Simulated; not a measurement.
**H2O···GeH4 (SMILES O.[GeH4]): density, localisation and related maps**

Input file:

```
crystal:
  periodic: [false, false, false]
  atoms:
    - {symbol: O, position_ang: [0.012099, -0.081882, -1.985383]}
    - {symbol: H, position_ang: [0.612600, 0.632952, -2.208691]}
    - {symbol: H, position_ang: [0.511126, -0.886796, -2.142098]}
    - {symbol: Ge, position_ang: [-0.232317, 0.066994, 1.252144]}
    - {symbol: H, position_ang: [-0.307292, 0.131403, 2.789203]}
    - {symbol: H, position_ang: [0.335516, -1.301593, 0.853592]}
    - {symbol: H, position_ang: [0.704312, 1.182465, 0.768760]}
    - {symbol: H, position_ang: [-1.636045, 0.256257, 0.672574]}
basis:
  gaussian: {orbitals: "def2-TZVPPD.json"}
hamiltonian: {xc: pbe0, dispersion: d4}
output: {orbitals: {seedname: orbitals}}
```

Launched as:

```sh
dft run in.yaml --threads 4 --pin off --events-out ev --progress --plain --max-ram 9574MiB
```

Geometry: PBE0-D4/def2-TZVP.

The calculation used an electronic-structure code, RKS PBE0-D4/def2-TZVPPD.

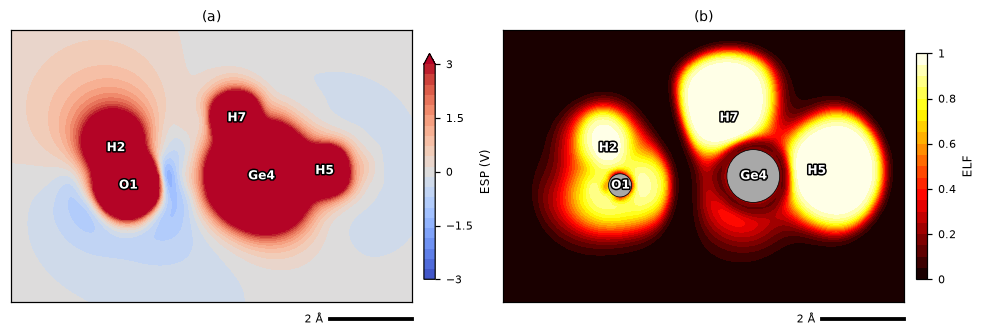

Figure 1. (a) electrostatic potential; (b) ELF on the plane of atoms H5, Ge4 and H7. Grey discs cover the atomic cores in the ELF map.

> Interpret the plot.

- Atoms in the plane: O, H and Ge.
- Ge4···O1 (3.25 Å): the ELF dips to about 0 between them.
- O–H (0.96 Å): the ELF climbs to about 1 towards the hydrogen, as it does in any bond to H; a covalent bond by its length.
- Ge–H (1.54 Å): the ELF climbs to about 1 towards the hydrogen.
- The ELF also peaks beside O1, away from the bonds: lone-pair regions.
- Outside the dense part of the complex the potential is most negative (−1.1 V) near O1.

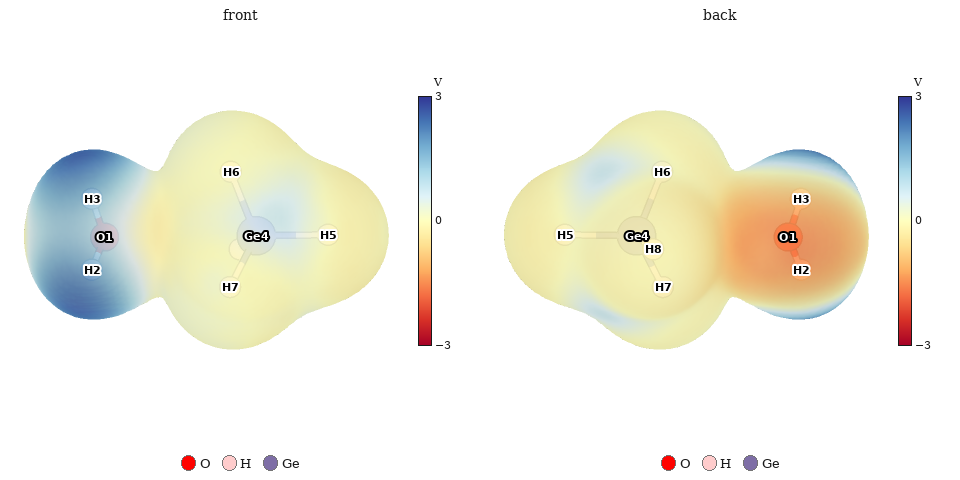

Figure 2. The electrostatic potential painted on the density surface at 0.002 e/bohr³, seen from the front and from behind; the colour scale runs from red (negative) to blue (positive).

> Where is the surface potential most negative and most positive?

The most negative region (about −1.5 V) lies over O1, the most positive (about +2.5 V) over H2 and H3. O1 is a likely acceptor of a hydrogen bond.

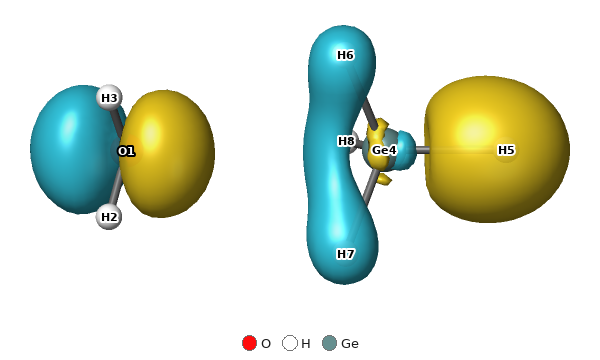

Figure 3. The HOMO at ±0.15 Å⁻³ᐟ² (yellow and cyan are the two phases), seen at a tilt.

> Describe this orbital and give its energy.

It lies mainly on O1 (about 40 %), Ge4 (about 25 %) and H5 (about 20 %). Its energy is −8.92 eV.

Timing: the PBE0-D4/def2-TZVPPD run behind this (8 atoms in its input) took 1.4 s on 4 threads of Arm Neoverse V1. The host was shared, and the program was a development build.
